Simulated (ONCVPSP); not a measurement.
# Pseudopotential generation for magnesium: ONCV, PBEsol

Aim: build the potential from the settings below, then test how well it stands in for the atom: other configurations, scattering, ghost states and the plane-wave cutoff that it needs.

Method: ONCVPSP 4.0.1.1 (patched build), PBEsol, scalar-relativistic.

### 1 The design

Typed settings, in words:

| Item | Value |
| --- | --- |
| element | magnesium (Mg, Z = 12) |
| type | optimised norm-conserving Vanderbilt (ONCV) |
| frozen core | [Ne] |
| valence charge | 2 |
| reference configuration | 3s2 |
| partial waves | 3s: rc 2.20 bohr, ncon 4, nbas 7, qcut 2.8 1/bohr, 2 projectors, debl 3.5 Ha; p scattering state at 0.05 Ha: rc 1.75 bohr, ncon 4, nbas 7, qcut 4.2 1/bohr, 2 projectors, debl 1 Ha; d scattering state at 0.21 Ha: rc 2.00 bohr, ncon 4, nbas 8, qcut 5.6 1/bohr, 1 projector |
| local potential | polynomial inside 1.65 bohr (lpopt 5, dvloc0 0 Ha) |
| core correction | not asked for |

The nodes and maxima of the atom's own shells, from an earlier all-electron run, set the scale for the radii.

All-electron outer shells of the reference configuration (PBEsol, scalar-relativistic, ld1.x):

| shell | level (eV) | outermost node (bohr) | outermost maximum (bohr) |
| --- | --- | --- | --- |
| 2p | -46.55 | – | 0.48 |
| 3s | -4.68 | 0.90 | 2.56 |
| 3p | -1.30 | 0.96 | 3.50 |

### 2 Generating the potential

Mg.dat

```
# ATOM AND REFERENCE CONFIGURATION
# atsym  z   nc   nv     iexc    psfile
  Mg 12.00    3    1  -116133      upf
#
#   n    l    f
    1    0    2.00
    2    0    2.00
    2    1    6.00
    3    0    2.00
#
# PSEUDOPOTENTIAL AND OPTIMIZATION
# lmax
    2
#
#   l,   rc,      ep,       ncon, nbas, qcut
    0    2.20    0.00    4    7    2.80
    1    1.75    0.05    4    7    4.20
    2    2.00    0.21    4    8    5.60
#
# LOCAL POTENTIAL
# lloc, lpopt,  rc(5),   dvloc0
    4    5    1.65    0.00
#
# VANDERBILT-KLEINMAN-BYLANDER PROJECTORs
# l, nproj, debl
    0    2    3.50
    1    2    1.00
    2    1    0.80
#
# MODEL CORE CHARGE
# icmod, fcfact, rcfact
    0    0.00    0.00
#
# LOG DERIVATIVE ANALYSIS
# epsh1, epsh2, depsh
   -2.00    5.00    0.02
#
# OUTPUT GRID
# rlmax, drl
    6.00    0.01
#
# TEST CONFIGURATIONS
# ncnf
    4
# nvcnf
#   n    l    f
    1
    3    0    1.00
#
    1
    3    0    1.50
#
    2
    3    0    1.00
    3    1    1.00
#
    2
    3    0    0.00
    3    1    2.00
#
```

Launch:

```
oncvpsp.x < Mg.dat > Mg.out
```

Output in Mg.out (without the consistency checks and plot data):

```text
ONCVPSP  (Optimized Norm-Conservinng Vanderbilt PSeudopotential)
scalar-relativistic version 4.0.1.1, modified

#   n    l    f        energy (Ha)
    1    0    2.00    -4.6180734E+01
    2    0    2.00    -2.9250022E+00
    2    1    6.00    -1.7107203E+00
    3    0    2.00    -1.7196491E-01

Reference configufation results
  iterations    26
  all-electron total energy (Ha)   -1.99840359D+02

Begin loop to  construct optimized pseudo wave functions
and semi-local pseudopoentials for all angular momenta

   Wellstate for l =  0  n =  6
     eigenvalue =   3.3280
     asymptotic potential =   3.8280
     half-point radius =  4.3272

Calculating optimized projector #   1

 for l=   0

    Fraction of norm inside rc  0.235015
    Optimizing pswf for qcut=   2.80 a_B^-1,  ecut=   3.91 Ha
    Residual kinetic energy error=  7.01D-04 Ha

    Energy error per electron        Cutoff
         Ha          eV             Ha
         0.01000     0.27211        1.89
         0.00100     0.02721        3.70
         0.00010     0.00272       10.07
         0.00001     0.00027       22.04

Calculating optimized projector #   2

 for l=   0

    Fraction of norm inside rc  0.121725
    Optimizing pswf for qcut=   2.80 a_B^-1,  ecut=   3.91 Ha
    Residual kinetic energy error=  2.29D-01 Ha

    Energy error per electron        Cutoff
         Ha          eV             Ha
         0.01000     0.27211       11.80
         0.00100     0.02721       29.07
         0.00010     0.00272       34.74
         0.00001     0.00027       39.07

   Wellstate for l =  1  n =  3
     eigenvalue =   0.0500
     asymptotic potential =   0.5500
     half-point radius =  5.0868

   Wellstate for l =  1  n =  4
     eigenvalue =   1.0500
     asymptotic potential =   1.5500
     half-point radius =  4.0479

Calculating optimized projector #   1

 for l=   1

    Fraction of norm inside rc  0.085613
    Optimizing pswf for qcut=   4.20 a_B^-1,  ecut=   8.83 Ha
    Residual kinetic energy error=  4.42D-03 Ha

    Energy error per electron        Cutoff
         Ha          eV             Ha
         0.01000     0.27211        1.80
         0.00100     0.02721       35.10
         0.00010     0.00272       47.25
         0.00001     0.00027       66.11

Calculating optimized projector #   2

 for l=   1

    Fraction of norm inside rc  0.172116
    Optimizing pswf for qcut=   4.20 a_B^-1,  ecut=   8.83 Ha
    Residual kinetic energy error=  3.58D-02 Ha

    Energy error per electron        Cutoff
         Ha          eV             Ha
         0.01000     0.27211       17.60
         0.00100     0.02721       60.64
         0.00010     0.00272       70.49
         0.00001     0.00027       97.76

   Wellstate for l =  2  n =  3
     eigenvalue =   0.2100
     asymptotic potential =   0.7100
     half-point radius =  6.5467

Calculating optimized projector #   1

 for l=   2

    Fraction of norm inside rc  0.053663
    Optimizing pswf for qcut=   5.61 a_B^-1,  ecut=  15.73 Ha
    Residual kinetic energy error=  3.09D-06 Ha

    Energy error per electron        Cutoff
         Ha          eV             Ha
         0.01000     0.27211        2.15
         0.00100     0.02721        6.69
         0.00010     0.00272       10.91
         0.00001     0.00027       14.11

Construct Vanderbilt / Kleinmman-Bylander projectors

B matrix Hermiticity error, ll=   0
   1   2    6.6183E-05

  Orthonormal projector coefficients  5.0319E+00  8.5098E-01

B matrix Hermiticity error, ll=   1
   1   2    2.2396E-05

  Orthonormal projector coefficients -1.1704E+01  1.7036E+00

Pseudoatom total energy   -0.824141

Diagnostic tests using Vanderbilt-Kleinman-Bylander pseudopotentials
  1 or more projectors used as specified by nproj input data

   l    rcore       rmatch      e in        delta e   norm test  slope test

   0   2.2025091   2.2693820  -0.1719649  -0.0000002   1.0000061   1.0000011
   0   2.2025091   2.2693820   3.3280351   0.0000530   1.0001464   1.0001464

   1   1.7546659   1.8079414   0.0500000   0.0000034   1.0001288   1.0001288
run_diag: lschvkbbe ERROR   2   2   1  60  1.05000001E+00  8.95000005E-01
   1   1.7546659   1.8079414   1.0500000  -0.1550000   0.3379341   0.9728289

   2   2.0014743   2.0622434   0.2100000   0.0000038   1.0000010   1.0000010

 Testing for bound ghosts
   n   l    E NL Schr. Eq   E Basis Diag.   E Cutoff

   1   0       -0.171965       -0.161911     38.35

       1                       -1.156330     71.08  WARNING - GHOST(-)
   2   1       -0.047964        0.051359     71.08

 Testing for highly-localized positive-energy ghosts
       l    <radius>/rc     E Basis Diag.   E Cutoff

       0        0.983301        4.503183     38.35  WARNING - GHOST(+)

Test configuration 0

   n   l     f        eae           eps        diff
   1   0  2.0000  -46.18073371
   2   0  2.0000   -2.92500224
   2   1  6.0000   -1.71072028
   3   0  2.0000   -0.17196491   -0.17196513   -2.24D-07

    Total energies and differences
      AE_ref= -1.99840359D+02  AE_tst= -1.99840359D+02  dif=  0.00D+00
      PS_ref= -8.24141042D-01  PS_tst= -8.24141042D-01  dif=  6.66D-16
      PSP excitation error= -6.66D-16

Test configuration 1

   n   l     f        eae           eps        diff
   1   0  2.0000  -46.51888254
   2   0  2.0000   -3.25805783
   2   1  6.0000   -2.04336711
   3   0  1.0000   -0.41564434   -0.41506142    5.83D-04

    Total energies and differences
      AE_ref= -1.99840359D+02  AE_tst= -1.99549283D+02  dif=  2.91D-01
      PS_ref= -8.24141042D-01  PS_tst= -5.33173272D-01  dif=  2.91D-01
      PSP excitation error=  1.09D-04

Test configuration 2

   n   l     f        eae           eps        diff
   1   0  2.0000  -46.33920990
   2   0  2.0000   -3.08150963
   2   1  6.0000   -1.86706563
   3   0  1.5000   -0.28971252   -0.28967507    3.74D-05

    Total energies and differences
      AE_ref= -1.99840359D+02  AE_tst= -1.99725374D+02  dif=  1.15D-01
      PS_ref= -8.24141042D-01  PS_tst= -7.09154624D-01  dif=  1.15D-01
      PSP excitation error= -1.39D-06

Test configuration 3

   n   l     f        eae           eps        diff
   1   0  2.0000  -46.25849609
   2   0  2.0000   -3.00147979
   2   1  6.0000   -1.78663997
   3   0  1.0000   -0.20670705   -0.20603277    6.74D-04
   3   1  1.0000   -0.07555842   -0.07562527   -6.69D-05

    Total energies and differences
      AE_ref= -1.99840359D+02  AE_tst= -1.99712678D+02  dif=  1.28D-01
      PS_ref= -8.24141042D-01  PS_tst= -6.96774901D-01  dif=  1.27D-01
      PSP excitation error=  3.15D-04

Test configuration 4

psatom: WARNING lschvkbb convergence error n,l,iter=   2   1   2
ea(ii),et,emin,emax -4.674321E-01 -4.206889E-01 -4.206889E-01 -4.206889E-01
run_config: WARNING for fully non-local PS atom, stg. 2
 WARNING no output for configuration 5
```

It took 3.8 s on 1 thread of Neoverse-N1, shared host.

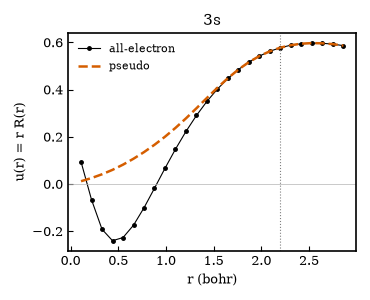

All-electron and pseudo partial waves (3s), with the matching radii dotted. The curves join 26 sampled radii.

### 3 The configuration tests of the same run

1 test gave no usable energy difference (3s0 3p2).

Energies count from the reference configuration 3s2; the error is all-electron less pseudo.

| valence configuration | charge | ΔE all-electron (eV) | error AE − PS (meV) |
| --- | --- | --- | --- |
| 3s1 | +1 | 7.921 | +3.0 |
| 3s1.5 | +0.5 | 3.129 | 0.0 |
| 3s1 3p1 | 0 | 3.474 | +8.6 |

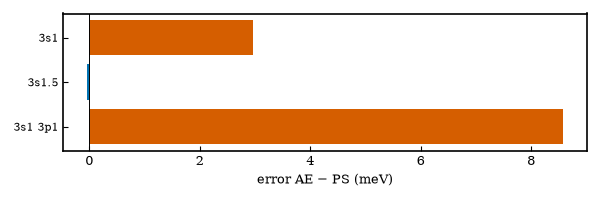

Error of the potential in each test configuration.

### 4 Logarithmic derivatives

Taken from the files of the generation run. The phase is arctan(r·R′/R) of the radial function R, unwrapped, with energies in Ha. A pole is an energy at which the radial function vanishes at the test radius. The pseudo phase is shifted by a multiple of π to meet the all-electron one at the reference energy. Levels narrower than the energy grid can be missing from the poles. The last column is the largest difference on the grid between −0.5 and +0.5 Ha.

| channel | radius (bohr) | reference (Ha) | poles AE | poles PS | window around the reference with phases within 0.05 rad (Ha) | largest difference near zero (rad) |
| --- | --- | --- | --- | --- | --- | --- |
| s | 2.23 | -0.17 | 1.38 | 1.35, 4.71 | below 4.1 | 0.002 |
| p | 1.78 | 0.05 | -1.63, 3.38 | -1.11, 3.63 | -0.8 to 4.3 | 0.004 |
| d | 2.03 | 0.21 | 2.25 | 2.32 | below 3.1 | 0.000 |

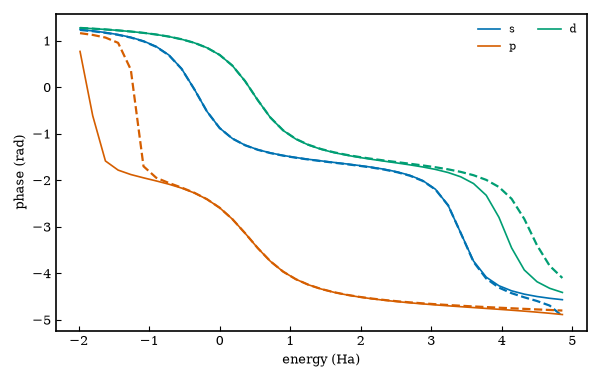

All-electron (solid) and pseudo (dashed) phases against energy.

### 5 Convergence and ghost test

From the same output: the cutoffs (Ha) at which the residual kinetic energy of the hardest occupied pseudo-wave falls to 1 and 0.1 mHa per electron are 3.7 Ha and 10 Ha.

The program's own ghost test: GHOST(-) flagged for p at -31.5 eV; GHOST(+) flagged for s at 122.5 eV.

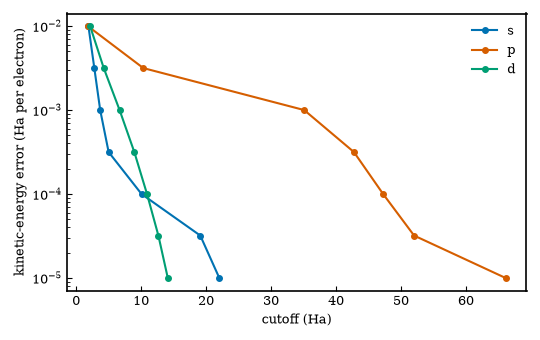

Convergence profile of the first projector's wave in each channel.

### 6 Results

| quantity | value |
| --- | --- |
| cutoffs for 1 and 0.1 mHa per electron, occupied waves | 3.7 Ha and 10 Ha |
| bound ghosts | p at -31.47 eV |
| GHOST(+) flags | s at 123 eV |
| largest test error (AE − PS) | +8.6 meV, for 3s1 3p1 (1 test unsolved) |
| largest phase difference near zero energy, channels read | 0.004 rad |

In words: It has a bound ghost (p), a state that the atom doesn't have, and that rules the file out. The worst unpolarised test, 3s1 3p1, is off by 8.6 meV on 3.5 eV; by total energies transferability rates as good where solved. Atomic tests can pass in spite of a ghost, since they solve only for the levels asked. Of the tests 1 gave no usable energy difference, which is a warning in itself. By its cutoff, 3.7 Ha for the looser tolerance, it is soft on the atom at that tolerance. The tighter tolerance needs 10 Ha, and converged work needs a cutoff nearer that. That counts occupied waves only; other projectors can need more. Near zero energy the phases of the channels with partial waves agree within 0.004 rad. The program also flags highly localised states, GHOST(+) (s). All of this concerns the isolated atom, not yet a solid.
